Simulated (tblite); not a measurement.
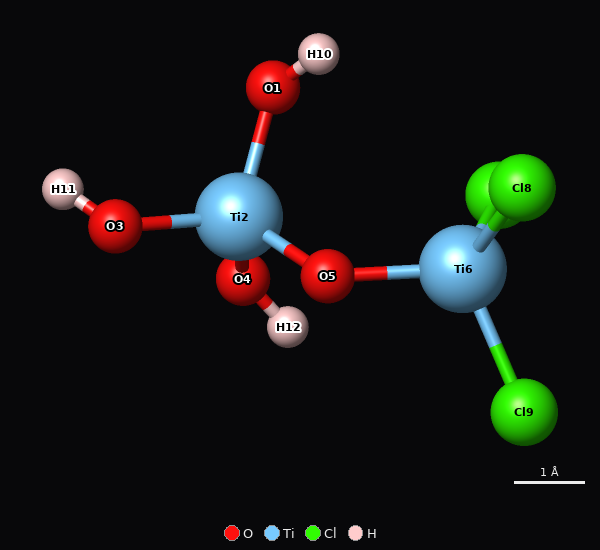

Fig. 1: The structure as given in the input (ball-and-stick view, seen at a tilt; atoms are numbered from 1 in the order of the input). Sticks mark near contacts. Bond lengths as drawn: Cl–Ti 2.25 to 2.27 Å, H–O 0.96 to 0.98 Å and O–Ti 1.93 to 1.95 Å.

Ti$_{2}$H$_{3}$Cl$_{3}$O$_{4}$: geometry relaxation (part 1 of 2)

The run: geometry relaxation of Ti$_{2}$H$_{3}$Cl$_{3}$O$_{4}$. Method and program: GFN2-xTB geometry optimisation, gas phase (tblite 0.8.0).

**Input**
```
{"job": {"kind": "relax", "xc": "GFN2-xTB", "basis": "xTB"}, "charge": 0, "multiplicity": 1}
O     -0.868372    -1.277486     0.092687
Ti     0.290691     0.188583     0.597349
O     -0.490723     1.193350     2.054544
O      2.021763    -0.517257     1.130287
O      0.536471     1.362673    -0.940354
Ti     1.028255     0.783342    -2.736387
Cl     1.506392    -1.425916    -2.692298
Cl    -0.703012     1.143572    -4.161942
Cl     2.822670     1.926942    -3.452865
H     -1.384252    -1.341881    -0.720288
H     -0.907119     0.788400     2.830378
H      2.866167    -0.391584     0.641114
```

The first line tells a small driver script what to run in tblite; the rest is the geometry in Å.

Run on 1 CPU thread, shared host.

Launched with:
```bash
OMP_NUM_THREADS=1 python <driver script> task.json out
```

**Output**
```
step      E/eV     max force
  0    -952.06286    2.281
  1    -952.41349    2.088
  2    -953.47191    1.838
  3    -953.69947    2.402
  4    -953.88665    1.121
  5    -953.92576    0.426
  6    -953.93427    0.312
  7    -953.94733    0.394
  8    -953.95343    0.380
  9    -953.97056    0.504
 10    -953.98537    0.419
 11    -953.99481    0.253
 12    -953.99941    0.194
 13    -954.00305    0.208
 14    -954.00818    0.316
 15    -954.01579    0.350
 16    -954.02349    0.247
 17    -954.02945    0.269
 18    -954.03478    0.331
 19    -954.03957    0.265
 20    -954.04290    0.155
 21    -954.04575    0.168
 22    -954.04911    0.223
 23    -954.05393    0.296
 24    -954.05975    0.370
 25    -954.06372    0.542
 26    -954.07075    0.139
 27    -954.07305    0.099
 28    -954.07481    0.124
 29    -954.07781    0.171
 30    -954.08185    0.181
 31    -954.08684    0.137
 32    -954.08995    0.111
 33    -954.09015    0.367
 34    -954.09210    0.114
 35    -954.09299    0.107
 36    -954.09496    0.084
 37    -954.09598    0.081
 38    -954.09695    0.046
 39    -954.09723    0.039
 40    -954.09775    0.053
 41    -954.09842    0.092
 42    -954.09991    0.156
 43    -954.10254    0.218
 44    -954.10655    0.278
 45    -954.11126    0.231
 46    -954.11369    0.075
 47    -954.11437    0.055
 48    -954.11472    0.081
 49    -954.11494    0.105
 50    -954.11537    0.057
 51    -954.11591    0.058
 52    -954.11666    0.100
 53    -954.11781    0.127
 54    -954.11906    0.107
 55    -954.11991    0.053
 56    -954.12032    0.054
 57    -954.12071    0.069
 58    -954.12133    0.094
 59    -954.12225    0.108
 60    -954.12349    0.160
 61    -954.12472    0.141
 62    -954.12533    0.060
 63    -954.12568    0.054
 64    -954.12597    0.079
 65    -954.12624    0.062
 66    -954.12649    0.051
 67    -954.12670    0.038
 68    -954.12688    0.074
 69    -954.12711    0.082
 70    -954.12745    0.086
 71    -954.12772    0.055
 72    -954.12791    0.036
 73    -954.12807    0.052
 74    -954.12832    0.080
 75    -954.12883    0.118
 76    -954.12984    0.167
 77    -954.13133    0.205
 78    -954.13285    0.142
 79    -954.13379    0.044
 80    -954.13403    0.047
 81    -954.13425    0.097
 82    -954.13463    0.081
 83    -954.13542    0.222
 84    -954.13698    0.152
 85    -954.13766    0.076
 86    -954.13831    0.072
 87    -954.13878    0.083
 88    -954.13909    0.074
 89    -954.13936    0.045
 90    -954.13983    0.045
 91    -954.14050    0.065
 92    -954.14146    0.081
 93    -954.14268    0.109
 94    -954.14393    0.128
 95    -954.14552    0.116
 96    -954.14702    0.087
 97    -954.14812    0.113
 98    -954.14854    0.047
 99    -954.14879    0.040
100    -954.14917    0.036
101    -954.14943    0.043
102    -954.14995    0.070
103    -954.15060    0.097
104    -954.15164    0.116
105    -954.15267    0.059
106    -954.15319    0.071
107    -954.15349    0.054
108    -954.15368    0.049
109    -954.15384    0.035
110    -954.15401    0.036
111    -954.15428    0.053
112    -954.15460    0.060
113    -954.15493    0.057
114    -954.15518    0.046
115    -954.15534    0.029
116    -954.15545    0.036
117    -954.15555    0.037
118    -954.15566    0.035
119    -954.15587    0.043
120    -954.15606    0.057
121    -954.15632    0.054
122    -954.15661    0.050
123    -954.15700    0.060
124    -954.15756    0.072
125    -954.15815    0.155
126    -954.15772    0.234
127    -954.15898    0.066
128    -954.15923    0.108
129    -954.15949    0.112
130    -954.15993    0.085
131    -954.16032    0.131
132    -954.16086    0.077
133    -954.16124    0.134
134    -954.16175    0.081
135    -954.16226    0.073
136    -954.16290    0.069
137    -954.16365    0.100
138    -954.16456    0.100
139    -954.16366    0.522
140    -954.16628    0.101
141    -954.16710    0.086
142    -954.16638    0.524
143    -954.16875    0.062
144    -954.16926    0.041
145    -954.16844    0.418
146    -954.16996    0.049
147    -954.17024    0.063
148    -954.17058    0.177
149    -954.17086    0.062
150    -954.17100    0.025
151    -954.17114    0.022
152    -954.17118    0.026
153    -954.17122    0.023
154    -954.17127    0.020
155    -954.17134    0.019
156    -954.17141    0.019
157    -954.17147    0.023
158    -954.17152    0.026
159    -954.17160    0.022
160    -954.17170    0.027
161    -954.17182    0.035
162    -954.17198    0.037
163    -954.17214    0.034
164    -954.17228    0.031
165    -954.17242    0.039
166    -954.17255    0.046
167    -954.17269    0.046
168    -954.17286    0.030
169    -954.17301    0.031
170    -954.17311    0.026
171    -954.17318    0.027
172    -954.17324    0.019
173    -954.17328    0.025
174    -954.17331    0.013
175    -954.17333    0.010
176    -954.17335    0.013
177    -954.17338    0.019
178    -954.17343    0.021
179    -954.17347    0.018
180    -954.17351    0.018
181    -954.17356    0.020
182    -954.17364    0.027
183    -954.17375    0.036
184    -954.17388    0.033
185    -954.17400    0.031
186    -954.17410    0.028
187    -954.17420    0.032
188    -954.17429    0.028
189    -954.17433    0.017
190    -954.17435    0.013
191    -954.17437    0.009
192    -954.17438    0.010
193    -954.17438    0.007
```

**Trajectory as extended XYZ (Å, eV, eV/Å), 26 frames, from step=0 to step=193**
```
12
Properties=species:S:1:pos:R:3:forces:R:3 step=0 energy=-952.06286
O    -0.8684   -1.2775    0.0927    1.0970   1.6080   0.4690
Ti    0.2907    0.1886    0.5973    0.1450  -0.0690  -0.0950
O    -0.4907    1.1933    2.0545    0.6880  -1.2970  -1.3480
O     2.0218   -0.5173    1.1303   -1.0880   0.8900  -0.9360
O     0.5365    1.3627   -0.9404    0.4800  -1.8820  -1.1880
Ti    1.0283    0.7833   -2.7364   -0.7090   0.5710   2.0910
Cl    1.5064   -1.4259   -2.6923   -0.1930   1.0560  -0.1260
Cl   -0.7030    1.1436   -4.1619    0.9580  -0.2510   0.6360
Cl    2.8227    1.9269   -3.4529   -0.8130  -0.6070   0.2180
H    -1.3843   -1.3419   -0.7203    0.0770   0.0010   0.0950
H    -0.9071    0.7884    2.8304    0.1570   0.0910  -0.2270
H     2.8662   -0.3916    0.6411   -0.7990  -0.1120   0.4110
12
Properties=species:S:1:pos:R:3:forces:R:3 step=8 energy=-953.95343
O    -0.7629   -1.0645    0.0912   -0.0070  -0.0060  -0.0750
Ti    0.3090    0.2103    0.5210    0.0500  -0.2500   0.1580
O    -0.4053    0.9845    1.8798   -0.0020   0.1170  -0.0840
O     1.8547   -0.3845    1.0085    0.0390   0.0620  -0.0890
O     0.5610    1.1386   -0.9593   -0.0760   0.3710   0.0320
Ti    0.9677    0.8219   -2.5349   -0.0420  -0.0450  -0.0600
Cl    1.4725   -1.2516   -2.7091    0.0170  -0.0630  -0.0100
Cl   -0.5462    1.1010   -4.0383    0.0470  -0.0280   0.1230
Cl    2.6660    1.8174   -3.3902   -0.0380  -0.0210   0.0910
H    -1.3209   -1.3423   -0.6404    0.0330  -0.0660   0.0010
H    -0.8402    0.8229    2.7224    0.0910  -0.0020  -0.1180
H     2.7636   -0.4209    0.6915   -0.1120  -0.0710   0.0310
12
Properties=species:S:1:pos:R:3:forces:R:3 step=16 energy=-954.02349
O    -0.7383   -1.0392    0.0012   -0.1340  -0.1020  -0.1100
Ti    0.3083    0.2074    0.4843    0.0840   0.2150  -0.0300
O    -0.4030    1.0672    1.7876   -0.0510  -0.0470   0.1130
O     1.8565   -0.3442    0.9381    0.1480  -0.0100  -0.0160
O     0.5041    1.2864   -0.9060    0.0260   0.0410  -0.0990
Ti    0.9385    0.7927   -2.4345    0.0840  -0.0130  -0.2320
Cl    1.4742   -1.2850   -2.6780   -0.0470   0.1400   0.0940
Cl   -0.5626    1.0788   -3.9550    0.0700  -0.0290   0.1120
Cl    2.6449    1.8056   -3.2893   -0.1390  -0.0810   0.1090
H    -1.3110   -1.4430   -0.6533   -0.0140  -0.0930  -0.0050
H    -0.7639    0.8237    2.6439    0.0030   0.0420   0.0310
H     2.7713   -0.5177    0.7031   -0.0290  -0.0640   0.0320
12
Properties=species:S:1:pos:R:3:forces:R:3 step=24 energy=-954.05975
O    -0.7359   -0.9698   -0.1104   -0.0160  -0.0150   0.0050
Ti    0.3091    0.2374    0.4387    0.1410   0.3290   0.0930
O    -0.4119    1.0295    1.7893   -0.0010  -0.1310   0.0920
O     1.8753   -0.2896    0.8620   -0.0350   0.0040  -0.0230
O     0.5091    1.3635   -0.9542   -0.0990   0.0010   0.3470
Ti    0.9249    0.7946   -2.4483    0.1120   0.0490  -0.0870
Cl    1.4610   -1.2780   -2.5702    0.0090  -0.0330   0.0400
Cl   -0.5987    1.0592   -3.9212   -0.0070  -0.0040  -0.1020
Cl    2.6490    1.8091   -3.2238   -0.0440  -0.0320  -0.0660
H    -1.2836   -1.5511   -0.6325   -0.1030  -0.1860  -0.1060
H    -0.7420    0.8597    2.6795    0.0880   0.0570  -0.1950
H     2.7625   -0.6317    0.7334   -0.0440  -0.0400   0.0020
12
Properties=species:S:1:pos:R:3:forces:R:3 step=32 energy=-954.08995
O    -0.7433   -0.8979   -0.2599    0.0310  -0.0080   0.0480
Ti    0.3040    0.2683    0.4069   -0.0370   0.0410  -0.0400
O    -0.3966    0.9194    1.8119   -0.0170   0.0310  -0.0290
O     1.8854   -0.2413    0.7630   -0.0850  -0.0670   0.0230
O     0.4910    1.4688   -0.9302   -0.0440   0.0050   0.0510
Ti    0.9008    0.8508   -2.4183    0.0050  -0.0780  -0.0150
Cl    1.4529   -1.2375   -2.4227    0.0140   0.0770   0.0160
Cl   -0.5778    1.0275   -3.9567    0.0110   0.0020  -0.0220
Cl    2.6298    1.7910   -3.2565    0.0250   0.0310  -0.0590
H    -1.2018   -1.6763   -0.5827    0.0250   0.0040  -0.0050
H    -0.7041    0.9372    2.7177    0.0000   0.0150   0.0590
H     2.6787   -0.7772    0.7696    0.0730  -0.0530  -0.0260
12
Properties=species:S:1:pos:R:3:forces:R:3 step=40 energy=-954.09775
O    -0.7399   -0.9097   -0.2317   -0.0510  -0.0150  -0.0020
Ti    0.2957    0.2712    0.4207   -0.0020   0.0050  -0.0260
O    -0.4067    0.9405    1.8220    0.0040   0.0220  -0.0290
O     1.8589   -0.2898    0.7838    0.0100  -0.0110   0.0190
O     0.4792    1.4650   -0.9244    0.0190  -0.0260   0.0230
Ti    0.9047    0.8665   -2.4184    0.0090  -0.0430  -0.0200
Cl    1.4688   -1.2152   -2.4217    0.0070   0.0370   0.0220
Cl   -0.5528    1.0264   -3.9801   -0.0290  -0.0100   0.0080
Cl    2.6213    1.7950   -3.3050    0.0150   0.0350   0.0180
H    -1.1902   -1.6788   -0.5874    0.0390   0.0090   0.0090
H    -0.7018    0.9446    2.7335    0.0180   0.0040   0.0010
H     2.6816   -0.7829    0.7508   -0.0400  -0.0060  -0.0250
12
Properties=species:S:1:pos:R:3:forces:R:3 step=48 energy=-954.11472
O    -0.8297   -0.8946   -0.2093    0.0060  -0.0370  -0.0540
Ti    0.2658    0.2673    0.4048   -0.0430   0.0330   0.0120
O    -0.4213    1.0089    1.7819    0.0060  -0.0100   0.0290
O     1.7717   -0.3924    0.8307   -0.0060   0.0140   0.0510
O     0.5148    1.4634   -0.9221   -0.0080   0.0020  -0.0050
Ti    0.9076    0.9183   -2.4380    0.0060   0.0060  -0.0140
Cl    1.5502   -1.1358   -2.2908   -0.0070  -0.0410  -0.0300
Cl   -0.5701    0.9717   -3.9847    0.0150  -0.0170   0.0140
Cl    2.6017    1.8852   -3.3244   -0.0160   0.0090   0.0030
H    -1.0393   -1.7567   -0.5803    0.0350   0.0680   0.0250
H    -0.5937    1.0043    2.7253    0.0100  -0.0070  -0.0110
H     2.5612   -0.9069    0.6493    0.0000  -0.0210  -0.0200
12
Properties=species:S:1:pos:R:3:forces:R:3 step=56 energy=-954.12032
O    -0.8261   -0.8697   -0.2482    0.0330   0.0080   0.0220
Ti    0.2551    0.2849    0.4116   -0.0280   0.0280   0.0120
O    -0.4218    1.0216    1.7944   -0.0320  -0.0130   0.0080
O     1.7421   -0.4042    0.8869   -0.0050  -0.0060  -0.0260
O     0.5169    1.4633   -0.9236    0.0470   0.0240   0.0090
Ti    0.9169    0.9157   -2.4371   -0.0220  -0.0160  -0.0040
Cl    1.5585   -1.1421   -2.2929    0.0430   0.0060  -0.0130
Cl   -0.5600    0.9348   -3.9806   -0.0190   0.0020  -0.0090
Cl    2.5825    1.9216   -3.3353   -0.0080  -0.0320   0.0150
H    -0.9708   -1.7597   -0.5787    0.0000   0.0010  -0.0080
H    -0.5579    1.0124    2.7434    0.0050  -0.0030   0.0040
H     2.4837   -0.9458    0.6023   -0.0150  -0.0010  -0.0100
12
Properties=species:S:1:pos:R:3:forces:R:3 step=64 energy=-954.12597
O    -0.7949   -0.8451   -0.2938   -0.0100   0.0780   0.0080
Ti    0.2416    0.3215    0.4202    0.0100  -0.0080   0.0110
O    -0.4555    1.0212    1.8120   -0.0150  -0.0110  -0.0010
O     1.7123   -0.4028    0.8999    0.0360  -0.0250   0.0140
O     0.5561    1.4868   -0.9106   -0.0130   0.0000   0.0010
Ti    0.9006    0.8966   -2.4260    0.0090   0.0050   0.0040
Cl    1.6038   -1.1418   -2.3044    0.0290   0.0000  -0.0060
Cl   -0.5698    0.9029   -3.9777   -0.0150   0.0030   0.0170
Cl    2.5571    1.9157   -3.3271    0.0000  -0.0170  -0.0130
H    -0.9081   -1.7552   -0.5758   -0.0130  -0.0530  -0.0220
H    -0.5211    1.0188    2.7690   -0.0020   0.0060  -0.0080
H     2.3968   -0.9859    0.5565   -0.0160   0.0240  -0.0030
12
Properties=species:S:1:pos:R:3:forces:R:3 step=72 energy=-954.12791
O    -0.7876   -0.8242   -0.3201    0.0150  -0.0140  -0.0140
Ti    0.2445    0.3274    0.4298    0.0070  -0.0130  -0.0130
O    -0.4750    1.0065    1.8190    0.0070  -0.0020   0.0090
O     1.7179   -0.3977    0.9133   -0.0160  -0.0290  -0.0140
O     0.5645    1.4872   -0.9018    0.0240   0.0070   0.0000
Ti    0.8992    0.8830   -2.4167    0.0100   0.0150   0.0080
Cl    1.6340   -1.1448   -2.3245   -0.0040  -0.0170   0.0150
Cl   -0.5847    0.9013   -3.9565   -0.0030  -0.0090   0.0180
Cl    2.5534    1.8916   -3.3371   -0.0150   0.0110  -0.0070
H    -0.9120   -1.7412   -0.5806   -0.0080   0.0110   0.0000
H    -0.5268    1.0200    2.7768   -0.0060   0.0090  -0.0080
H     2.3914   -0.9764    0.5407   -0.0130   0.0310   0.0070
```

Cost: the GFN2-xTB geometry optimisation behind this (12 atoms in its input) took 2.8 s on one thread of Arm Neoverse V2. The machine was shared with other jobs.
